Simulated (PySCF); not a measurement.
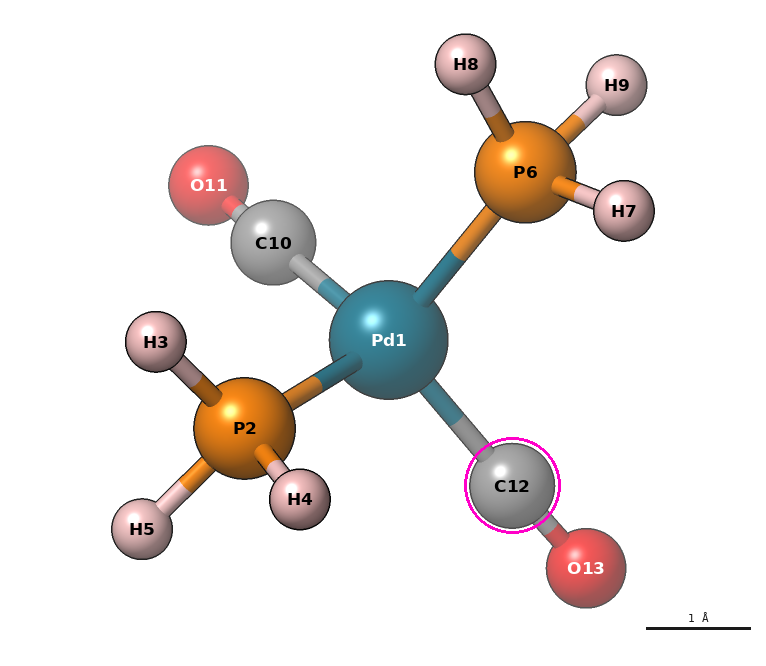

Orthographic view. Distant atoms are faded towards the background colour. Charge 0, singlet. The computed structure is the end point of a PBE0-D3(BJ)/def2-SVP optimisation. No frequency run is at hand to confirm it as a minimum.

Name the neighbours of the circled atom.

Answer. The circled atom is C12; it is bonded to Pd1, O13.

Which atom is farthest from the viewer?

Answer. O11, 2.8 Å behind the mean position.

Which two atoms are farthest apart in space?

Answer. H5 and H9, 6.38 Å.

Of Pd1 and C10, which is nearer the viewer?

Answer. Pd1; the bond to C10 points away from the viewer, so it looks shorter than its 1.96 Å.

Run time: the PBE0-D3(BJ)/def2-SVP geometry optimisation behind this (13 atoms in its input) took 9.2 min on one thread of Intel Xeon at 2.5 GHz, with a peak memory of 0.6 GiB. The host was shared, so the time is rough.
